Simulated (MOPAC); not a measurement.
**PM7-(5 orbitals) (COSMO dmso, active occupied 1, ci PECI, root 1) run of C2H2O3 (SMILES O=C=C(O)O)**

Aim: the energy change on altering one bond length of C2H2O3 at PM7-(5 orbitals) (COSMO dmso, active occupied 1, ci PECI, root 1), from 2 runs. 

Program for the calculation: MOPAC 23.2.5.

7 further runs of the same task are left out: 1 that didn't finish, 6 set aside as unsound or not needed.

## (1) The structure to begin with

C2H2O3: 7 atoms, total charge 0, spin state singlet. As SMILES, `O=C=C(O)O`. Geometry: relaxed at GFN2-xTB. This is one conformer, not always the lowest.

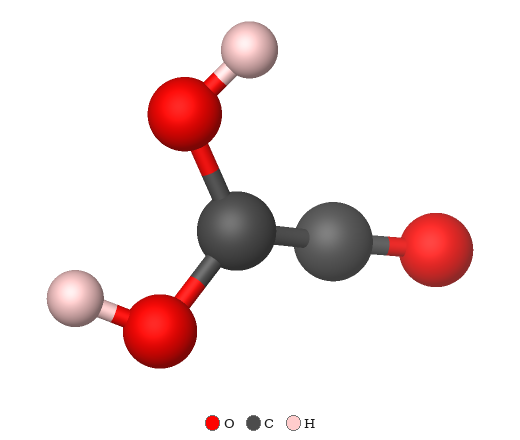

The structure, seen from a chosen angle (oxygen red, carbon dark grey, hydrogen pink).

## (2) The excited states at PM7-(5 orbitals) (COSMO dmso, active occupied 1, ci PECI, root 1)

Input file mol.mop:

```
PM7- MECI EPS=46.8 1SCF PECI N**2=2.008 C.I.=(5,1) SCFCRT=0.001 AUX(PRECISION=6) THREADS=1
C2H2O3
O=C=C(O)O
O     0.000000  0    0.000000  0    0.000000  0   0   0   0
C     1.175964  1    0.000000  0    0.000000  0   1   0   0
C     1.319901  1  163.288870  1    0.000000  0   2   1   0
O     1.363286  1  122.055790  1 -105.116600  1   3   2   1
O     1.384847  1  121.822160  1   93.269150  1   3   2   1
H     0.966511  1  107.430050  1 -146.209090  1   4   3   2
H     0.961929  1  111.116090  1  -36.325200  1   5   3   2
```

Run with:

```bash
$ mopac mol.mop
```

mol.out:

```text
MOPAC v23.2.5
PM7- CALCULATION RESULTS
[...]
           Empirical Formula: C2 H2 O3  =     7 atoms
      MOLECULAR POINT GROUP   :   C1
[...]
     SCF FIELD WAS ACHIEVED
[...]
          FINAL HEAT OF FORMATION =        -95.82620 KCAL/MOL =    -400.93680 KJ/MOL
          VAN DER WAALS AREA      =         97.17 SQUARE ANGSTROMS
          DIELECTRIC ENERGY       =         -0.36337 EV
          COSMO AREA              =         97.17 SQUARE ANGSTROMS
          COSMO VOLUME            =         78.22 CUBIC ANGSTROMS
          IONIZATION POTENTIAL    =          8.960233 EV          STATE:   1 SINGLET A
          HOMO LUMO ENERGIES (EV) =         -8.960 -0.523
          NO. OF FILLED LEVELS    =         14
          MOLECULAR WEIGHT        =         74.0360         POINT GROUP:  C1
[...]
                             CARTESIAN COORDINATES
   1    O        0.000000000     0.000000000     0.000000000
   2    C        1.175964000     0.000000000     0.000000000
   3    C        2.440121166     0.379533014     0.000000000
   4    O        3.219762648     0.298997555    -1.115446959
   5    O        3.158785410     0.525233444     1.174774150
   6    H        4.119277674     0.096052125    -0.825913913
   7    H        2.603932356     0.872512532     1.879644864
           Empirical Formula: C2 H2 O3  =     7 atoms
      MOLECULAR POINT GROUP   :   C1
[...]
              NET ATOMIC CHARGES AND DIPOLE CONTRIBUTIONS
  ATOM NO.   TYPE          CHARGE      No. of ELECS.   s-Pop       p-Pop
    1          O          -0.252711        6.2527     1.87436     4.37835
    2          C           0.275506        3.7245     1.15950     2.56499
    3          C           0.196337        3.8037     1.05936     2.74430
    4          O          -0.450587        6.4506     1.83964     4.61095
    5          O          -0.515580        6.5156     1.83664     4.67894
    6          H           0.368561        0.6314     0.63144
    7          H           0.378474        0.6215     0.62153
 DIPOLE           X         Y         Z       TOTAL
 POINT-CHG.     1.092     0.166     1.460     1.831
 HYBRID         0.008    -0.058     0.281     0.287
 SUM            1.101     0.108     1.740     2.062
[...]
 * JOB ENDED NORMALLY *
[...]
```

It took 0.04 s on 1 thread of Intel Xeon 6975P-C (Granite Rapids), shared host.

The roots found:

```tsv
excited state	energy (eV)	label
1	1.329	triplet
2	1.660	singlet
3	1.944	triplet
4	3.409	triplet
5	3.675	singlet
6	3.952	singlet
7	4.671	triplet
8	4.780	singlet
9	5.030	singlet
10	7.014	singlet
11	7.815	singlet
12	11.075	singlet
```

## (3) The distorted shape

Input file input.mop:

```
meci peci eps=46.8 1scf charge=0 n**2=2.008 scfcrt=0.001 c.i.=(5,1) pm7- threads=1 aux(precision=6)
job C2H2O3

O     0.000000  0    0.000000  0    0.000000  0   0   0   0
C     1.175964  1    0.000000  0    0.000000  0   1   0   0
C     1.319901  1  163.288870  1    0.000000  0   2   1   0
O     1.363286  1  122.055790  1 -105.116600  1   3   2   1
O     1.384847  1  121.822160  1   93.269150  1   3   2   1
H     0.966511  1  107.430050  1 -146.209090  1   4   3   2
H     1.058000  1  111.116070  1  -36.325220  1   5   3   2
```

Run with:

```bash
$ mopac input.mop
```

input.out:

```text
MOPAC v23.2.5
PM7- CALCULATION RESULTS
[...]
           Empirical Formula: C2 H2 O3  =     7 atoms
      MOLECULAR POINT GROUP   :   C1
[...]
     SCF FIELD WAS ACHIEVED
[...]
          FINAL HEAT OF FORMATION =        -95.49509 KCAL/MOL =    -399.55147 KJ/MOL
          VAN DER WAALS AREA      =         97.90 SQUARE ANGSTROMS
          DIELECTRIC ENERGY       =         -0.41570 EV
          COSMO AREA              =         97.90 SQUARE ANGSTROMS
          COSMO VOLUME            =         78.90 CUBIC ANGSTROMS
          IONIZATION POTENTIAL    =          8.901968 EV          STATE:   1 SINGLET A
          HOMO LUMO ENERGIES (EV) =         -8.902 -0.476
          NO. OF FILLED LEVELS    =         14
          MOLECULAR WEIGHT        =         74.0360         POINT GROUP:  C1
[...]
                             CARTESIAN COORDINATES
   1    O        0.000000000     0.000000000     0.000000000
   2    C        1.175964000     0.000000000     0.000000000
   3    C        2.440121166     0.379533014     0.000000000
   4    O        3.219762648     0.298997555    -1.115446959
   5    O        3.158785410     0.525233444     1.174774150
   6    H        4.119277674     0.096052125    -0.825913913
   7    H        2.548517161     0.907196763     1.950042288
           Empirical Formula: C2 H2 O3  =     7 atoms
      MOLECULAR POINT GROUP   :   C1
[...]
              NET ATOMIC CHARGES AND DIPOLE CONTRIBUTIONS
  ATOM NO.   TYPE          CHARGE      No. of ELECS.   s-Pop       p-Pop
    1          O          -0.259992        6.2600     1.87394     4.38605
    2          C           0.270393        3.7296     1.15934     2.57027
    3          C           0.195864        3.8041     1.05986     2.74427
    4          O          -0.455145        6.4551     1.83947     4.61567
    5          O          -0.526772        6.5268     1.86505     4.66172
    6          H           0.368167        0.6318     0.63183
    7          H           0.407485        0.5925     0.59251
 DIPOLE           X         Y         Z       TOTAL
 POINT-CHG.     1.064     0.320     1.822     2.134
 HYBRID         0.019    -0.054     0.240     0.246
 SUM            1.083     0.266     2.062     2.344
[...]
 * JOB ENDED NORMALLY *
[...]
```

Wall time 0.04 s (1 thread of Intel Xeon 6975P-C (Granite Rapids), shared host).

The roots found:

```tsv
excited state	energy (eV)	label
1	1.314	triplet
2	1.648	singlet
3	1.938	triplet
4	3.440	triplet
5	3.697	singlet
6	3.931	singlet
7	4.651	triplet
8	4.785	singlet
9	4.987	singlet
10	6.994	singlet
11	7.966	singlet
12	10.848	singlet
```

## (4) What came out

At PM7-(5 orbitals) (COSMO dmso, active occupied 1, ci PECI, root 1):

```
                                                          quantity           value
                                        first shape: dipole moment          2.06 D
                                          first shape: HOMO energy        -8.96 eV
                                          first shape: LUMO energy        -0.52 eV
                                        first shape: HOMO–LUMO gap         8.44 eV
                                    first shape: heat of formation  -95.8 kcal/mol
    first shape: lowest excitation energy within this active space         1.33 eV
                                    distorted shape: dipole moment          2.34 D
                                      distorted shape: HOMO energy        -8.90 eV
                                      distorted shape: LUMO energy        -0.48 eV
                                    distorted shape: HOMO–LUMO gap         8.43 eV
                                distorted shape: heat of formation  -95.5 kcal/mol
distorted shape: lowest excitation energy within this active space         1.31 eV
 energy change with the O5–H7 bond stretched from 0.962 to 1.058 Å        0.014 eV
```

In words: With the O5–H7 bond stretched from 0.962 to 1.058 Å the energy rises by 0.01 eV (0.3 kcal/mol). The first shape isn't relaxed at this level, so the change isn't measured from a minimum.
